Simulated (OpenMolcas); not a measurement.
# HF/ANO-R1 (DKH4) run of H2S2 (SMILES SS)

Aim: the vertical singlet–triplet gap of H2S2 at HF/ANO-R1 (DKH4), from 2 runs. 

The results are computed with OpenMolcas 26.06.

## 1. The molecule

The species is H2S2 (4 atoms), meant as a singlet with charge 0. As SMILES, `SS`. The coordinates come from a PBE0-D4/def2-TZVP relaxation.

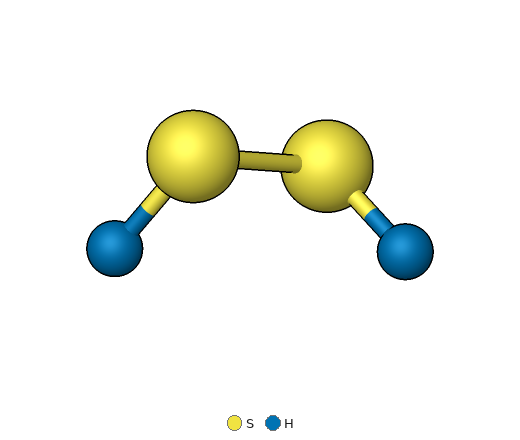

The structure, seen from a chosen angle (sulfur yellow, hydrogen blue).

## 2. The energy at HF/ANO-R1 (DKH4)

The input, job.input:

```
* H2S2 Hartree-Fock
>>> EXPORT MOLCAS_PRINT=2
&gateway
coord
4
bohr
S      1.48245235    -1.49139075     0.31499845
S      0.11379931     2.11944123     0.12729195
H     -0.42598206    -2.55602466     1.61926852
H     -1.17028849     1.92799308    -2.06159672
basis=ANO-R1
group=NoSym
&seward
relativistic=R04O02
expert
&scf
prorbitals=1 1
```

Run with:

```console
$ export MOLCAS_MEM=1860
$ pymolcas job.input > job.log
```

The log of the run:

```text
--- Start Module: gateway ---
[...]
--- Stop Module: gateway /rc=_RC_ALL_IS_WELL_ ---
--- Start Module: seward ---
[...]
 ###    WARNING:  EXPERT option is ON!                                       ###
 ###############################################################################
               SEWARD will generate:
[...]
      Basis functions           46
--- Stop Module: seward /rc=_RC_ALL_IS_WELL_ ---
[...]
--- Start Module: scf ---
[...]
       Convergence after  11 Iterations
[...]
::    Total SCF energy                               -798.4125954963
[...]
      Total spin, S                                     0.0000000000
[...]
      Total electronic charge=   34.000000
      Total            charge=   -0.000000
[...]
      Dipole Moment (debye):
      Origin of the operator (angstrom)=    0.3965    0.1560    0.1099
                   X= -1.1858E+00               Y= -4.6655E-01               Z= -3.2857E-01           Total=  1.3160E+00
      Quadrupole Moment (debye*angstrom):
[...]
--- Stop Module: scf /rc=_RC_ALL_IS_WELL_ ---
[...]
```

Run time: 3.6 s. Hardware: 1 thread of Arm Neoverse V2, shared host; peak memory 0.39 GiB.

## 3. The triplet at the same level

The input, job.input:

```
* H2S2 Hartree-Fock

&gateway
  coord
  4
  bohr
  S      1.48245235    -1.49139075     0.31499845
  S      0.11379931     2.11944123     0.12729195
  H     -0.42598206    -2.55602466     1.61926852
  H     -1.17028849     1.92799308    -2.06159672
  basis
  ANO-R1
  group
  NoSym

&seward
  relativistic
  R04O02
  expert

&scf
  uhf
  spin
  3
  prorbitals
  1 1
```

Run with:

```console
$ export MOLCAS_MEM=1860
$ pymolcas job.input > job.log
```

The log of the run:

```text
--- Start Module: gateway ---
[...]
--- Stop Module: gateway /rc=_RC_ALL_IS_WELL_ ---
--- Start Module: seward ---
[...]
 ###    WARNING:  EXPERT option is ON!                                       ###
 ###############################################################################
               SEWARD will generate:
[...]
      Basis functions           46
--- Stop Module: seward /rc=_RC_ALL_IS_WELL_ ---
[...]
--- Start Module: scf ---
[...]
       Convergence after  23 Iterations
[...]
::    Total SCF energy                               -798.2467909638
[...]
      Total spin, S                                     1.0123623211
[...]
      Total electronic charge=   34.000000
      Total            charge=   -0.000000
[...]
      Dipole Moment (debye):
      Origin of the operator (angstrom)=    0.3965    0.1560    0.1099
                   X= -1.5234E+00               Y= -5.9935E-01               Z= -4.2210E-01           Total=  1.6906E+00
      Quadrupole Moment (debye*angstrom):
[...]
--- Stop Module: scf /rc=_RC_ALL_IS_WELL_ ---
[...]
```

Run time: 4.2 s. Hardware: 1 thread of Arm Neoverse V2, shared host; peak memory 0.39 GiB.

## 4. Results

Level: HF/ANO-R1 (DKH4).

```
                                        quantity          value
                           singlet: total energy  -798.41260 Eh
                          singlet: dipole moment         1.32 D
                            singlet: HOMO energy      -10.18 eV
                            singlet: LUMO energy        2.53 eV
                          singlet: HOMO–LUMO gap       12.71 eV
                           triplet: total energy  -798.24679 Eh
                          triplet: dipole moment         1.69 D
     triplet: HOMO energy (highest over α and β)       -5.65 eV
      triplet: LUMO energy (lowest over α and β)       -1.05 eV
                                   triplet: ⟨S²⟩          2.037
vertical energy of the triplet above the singlet       4.512 eV
```

**Reading.** At this shape the triplet lies 4.51 eV (104 kcal/mol) above the singlet. Mulliken charges (triplet) run from -0.14 on S1 to +0.14 on H3; they depend strongly on the basis.
